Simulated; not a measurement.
# AlBrH4: what the fields show

```xyz
6

Al   -0.0593   -0.7599   -0.0807
H     1.4060   -0.1429    0.2238
H    -0.4034   -1.0824   -1.5910
H    -0.8660   -1.3376    1.1517
H     0.6343    1.3838    0.2357
Br   -0.7116    1.9390    0.0604
```

A transition-state structure; geometry: PBE0-D4/def2-TZVP.

These are results of RKS PBE0-D4/def2-TZVPP, not measurements.

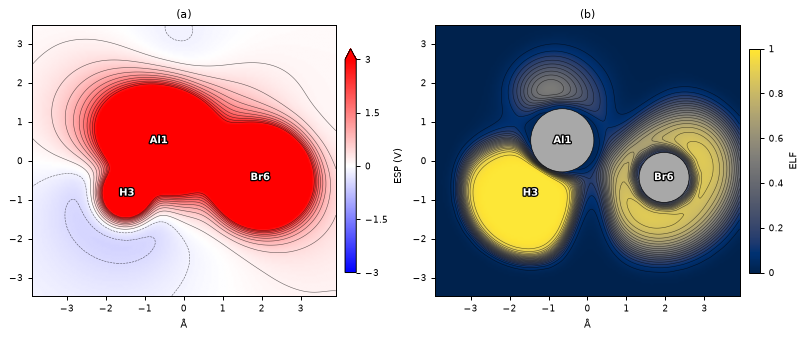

Figure 1. (a) electrostatic potential; (b) electron localisation function on the plane of atoms H3, Al1 and Br6. Grey discs cover the atomic cores in the ELF map.

> What do the fields say about this system?

Atoms in the plane: Al, H and Br.
Al–Br (2.78 Å): the ELF peaks at about 0.75 in the valence shell of Br, 1.0 Å from its nucleus, and is about 0.55 at the midpoint.
Al–H (1.58 Å): the ELF climbs to about 1 towards the hydrogen.
The ELF also peaks beside Br6, away from the bonds: lone-pair regions.
In this plane, outside the dense part of the molecule, the potential is most negative (−0.5 V) near H3.

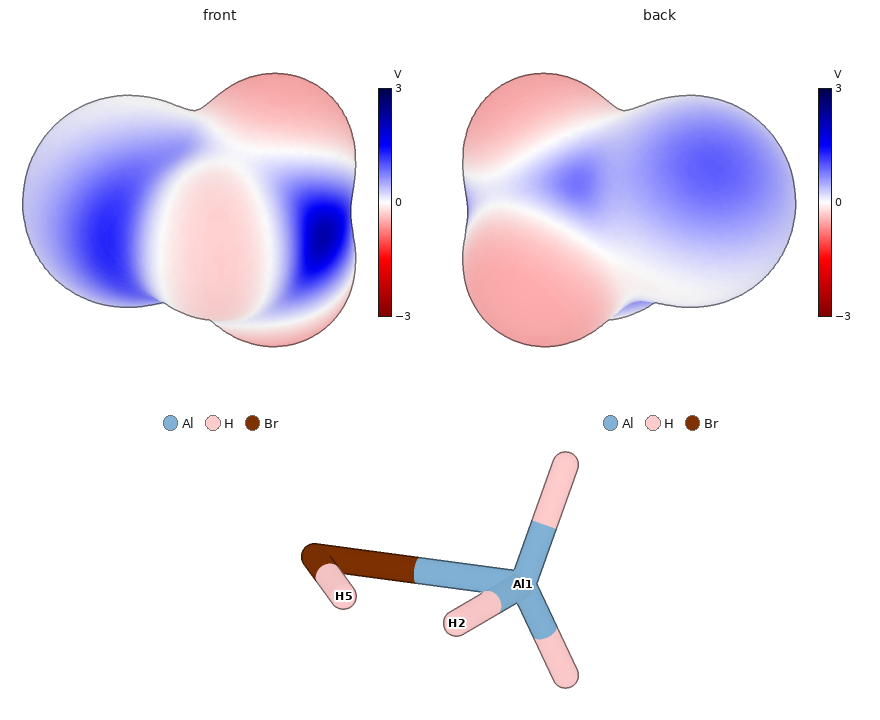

Figure 2. The electrostatic potential painted on the density surface at 0.001 e/bohr³, seen from the front and from behind; red is negative and blue positive. The bare structure is drawn below in the same view.

> Which sites attract a positive test charge, and which a negative one?

A positive charge is drawn to the negative regions and a negative charge to the positive ones. The most negative region (about −0.5 V) lies over H3 and H4, the most positive (about +2.0 V) over Al1.

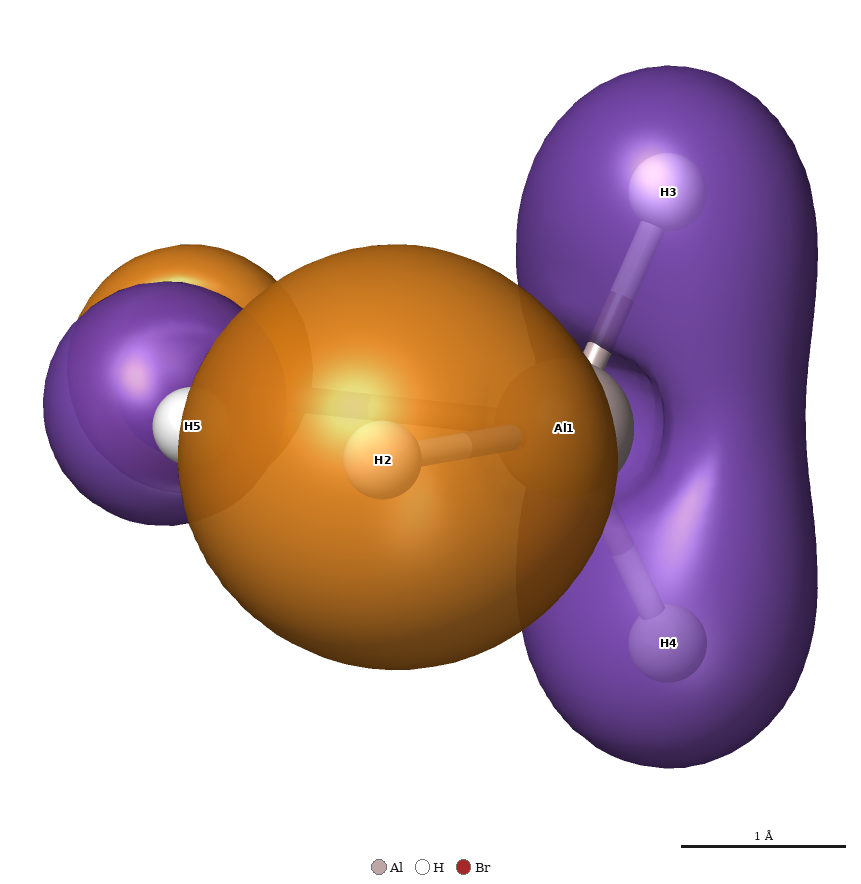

Figure 3. The HOMO−1 at ±0.1 Å⁻³ᐟ² (orange and purple are the two phases), seen at a tilt.

> Where does this orbital lie, and at what energy?

It lies mainly on H2 (about 40 %), Al1 (about 30 %), H3 (about 10 %), H4 (about 10 %) and Br6 (about 10 %). Its energy is −8.51 eV.

Run time: the PBE0-D4/def2-TZVPP run behind this (6 atoms in its input) needed 1.9 s on 2 threads of Intel Xeon Platinum 8375C. The command was `dft run in.yaml --threads 2 --pin off --events-out ev --progress --plain --max-ram 4352MiB`. The host was shared, and the program was a development build.
